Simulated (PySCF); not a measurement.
## Excited-state calculation of CH$_{6}$N$_{2}$OSi

- system: CH$_{6}$N$_{2}$OSi
- method: TDDFT mPW1PW91/pcseg-1, vertical, IEF-PCM dichloromethane (non-equilibrium linear response), core orbitals frozen in the response (PySCF 2.14.0)

The geometry comes from this level: GFN2-xTB. It belongs to a series of runs on one base structure; here: solvent dichloromethane; mPW1PW91/pcseg-1; 25 states; aux def2-qzvpp-jkfit; level_shift 0.1.

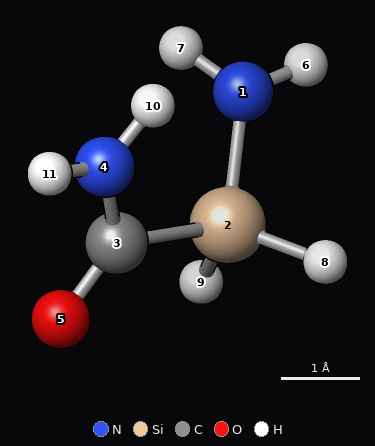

Figure 1. The structure as given in the input (ball-and-stick view, seen at a tilt; atoms are numbered from 1 in the order of the input). Bond lengths as drawn: C–N 1.35 Å, C–O 1.22 Å, C–Si 1.92 Å, H–N 1.00 to 1.01 Å, H–Si 1.46 Å and N–Si 1.73 Å.

**Results in brief**

```csv
quantity,value
outcome,converged
total energy,−515.881533 hartree
HOMO,−7.09 eV
LUMO,−0.13 eV
dipole moment,5.26 D
mean polarisability,59.06 a.u.
lowest excitation,5.00 eV
hardware,"1 CPU thread, shared host"
wall time,11 s
peak memory,0.58 GiB
```

**Notes**

Settings chosen away from the usual ones: solvent dichloromethane; mPW1PW91/pcseg-1; 25 states; aux def2-qzvpp-jkfit; level_shift 0.1.

**Input file**
```
{"job": {"kind": "uv", "xc": "mPW1PW91", "basis": "pcseg-1", "solvent": "dichloromethane", "nstates": 25, "ntriplets": 0, "tda": false, "scf": {"aux": "def2-qzvpp-jkfit", "level_shift": 0.1}}, "charge": 0, "multiplicity": 1}
N     -1.340153    -0.699115     0.641450
Si    -0.828103     0.733258    -0.184991
C      0.998709     0.388294    -0.655835
N      1.676021    -0.465568     0.145280
O      1.533379     0.920623    -1.611116
H     -2.229699    -0.673435     1.115586
H     -1.248441    -1.586487     0.168984
H     -0.895725     1.787514     0.828197
H     -1.551236     1.113848    -1.400600
H      1.237071    -0.868215     0.953278
H      2.653602    -0.648048    -0.026197
```

The first line tells a small driver script what to run in PySCF; the rest is the geometry in Å.

Command:
```bash
OMP_NUM_THREADS=1 python <driver script> task.json out
```

**The program's output**
```
final grid: 88560 points
cycle   1  E = -515.7407675633  dE =  6.170e-01  |g| = 8.228e-01  |ddm| = 3.287e+00
cycle   2  E = -515.5758261271  dE =  1.649e-01  |g| = 1.275e+00  |ddm| = 1.610e+00
cycle   3  E = -515.8757843601  dE = -3.000e-01  |g| = 1.580e-01  |ddm| = 8.144e-01
cycle   4  E = -515.8810888065  dE = -5.304e-03  |g| = 4.384e-02  |ddm| = 1.610e-01
cycle   5  E = -515.8815139791  dE = -4.252e-04  |g| = 9.299e-03  |ddm| = 4.206e-02
cycle   6  E = -515.8815282106  dE = -1.423e-05  |g| = 5.051e-03  |ddm| = 9.661e-03
cycle   7  E = -515.8815328610  dE = -4.650e-06  |g| = 1.604e-03  |ddm| = 3.445e-03
cycle   8  E = -515.8815333350  dE = -4.740e-07  |g| = 3.207e-04  |ddm| = 1.378e-03
cycle   9  E = -515.8815333571  dE = -2.216e-08  |g| = 6.862e-05  |ddm| = 3.967e-04
cycle  10  E = -515.8815333584  dE = -1.281e-09  |g| = 8.315e-06  |ddm| = 9.293e-05
cycle  11  E = -515.8815333585  dE = -6.685e-11  |g| = 2.631e-06  |ddm| = 3.138e-05
level shift removed, Fock matrix diagonalised once more
converged SCF energy = -515.8815333585

Static polarisability (au): isotropic 59.056, principal 45.142 62.759 69.269

Singlet excitations
state   eV       nm        f      main configurations
  1   5.0032    247.8   0.00565   H->L 0.92
  2   6.2722    197.7   0.02885   H-1->L 0.88
  3   6.6617    186.1   0.01017   H->L+1 0.76, H-2->L 0.13
  4   7.0216    176.6   0.05028   H-2->L 0.70, H->L+1 0.10
  5   7.2727    170.5   0.02960   H-1->L+1 0.90
  6   7.5252    164.8   0.03912   H->L+2 0.81, H-2->L+1 0.12
  7   7.8102    158.7   0.04835   H-2->L+1 0.64, H-1->L+2 0.13, H->L+3 0.12
  8   7.9580    155.8   0.01012   H-1->L+2 0.80, H->L+3 0.09
  9   8.1008    153.1   0.15639   H->L+3 0.72, H-2->L+1 0.10
 10   8.2144    150.9   0.01845   H-2->L+2 0.81, H-2->L+3 0.16
 11   8.5122    145.7   0.04100   H->L+4 0.77
 12   8.5813    144.5   0.07554   H-3->L 0.77, H->L+4 0.10
 13   8.6901    142.7   0.08009   H-2->L+3 0.68, H-2->L+2 0.13
 14   8.7911    141.0   0.02860   H-1->L+4 0.40, H-1->L+3 0.35
 15   8.8990    139.3   0.00726   H-4->L 0.78
 16   8.9856    138.0   0.02063   H-1->L+3 0.41, H->L+5 0.23, H-1->L+4 0.16
 17   9.1028    136.2   0.02988   H->L+5 0.47, H-1->L+4 0.28
 18   9.1298    135.8   0.11213   H->L+6 0.82
 19   9.3240    133.0   0.00855   H-1->L+5 0.28, H-2->L+4 0.20, H->L+5 0.14
 20   9.3453    132.7   0.00468   H-2->L+4 0.60, H-1->L+5 0.09
 21   9.5403    130.0   0.10620   H-3->L+1 0.37, H-1->L+6 0.32, H-1->L+5 0.22
 22   9.6005    129.1   0.04046   H-3->L+1 0.49, H-1->L+5 0.17, H-1->L+6 0.12
 23   9.7671    126.9   0.00899   H->L+7 0.59, H->L+8 0.10, H-2->L+6 0.09
 24   9.8091    126.4   0.05387   H-5->L 0.67, H-2->L+6 0.11
 25   9.8602    125.7   0.05848   H-2->L+6 0.52, H-5->L 0.10, H-2->L+4 0.08
```

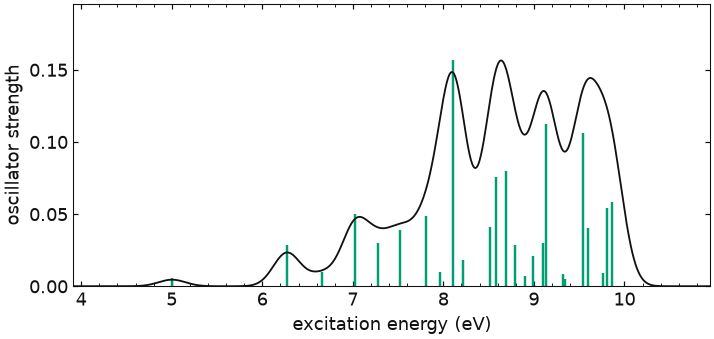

Figure 2. Computed excitations as sticks (degenerate states added up, dark ones marked on the axis), with a Gaussian envelope of 0.35 eV full width at half maximum, scaled to the tallest. Of the 25 states the lowest lies at 5.00 eV (f = 0.006); the strongest line is at 8.10 eV, or 153 nm (f = 0.156).

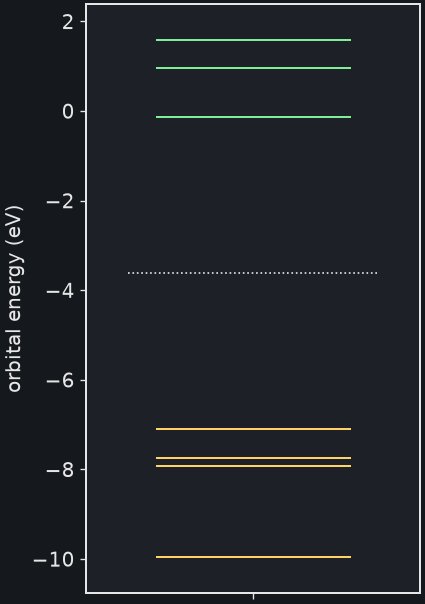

Figure 3. Orbital energies near the frontier; the dotted line parts filled from empty levels, and levels within 0.02 eV of each other stand side by side. Highest filled −7.09 eV, lowest empty −0.13 eV, 6.96 eV apart.

Hardware: one thread of Arm Neoverse V2. The machine was shared with other jobs.
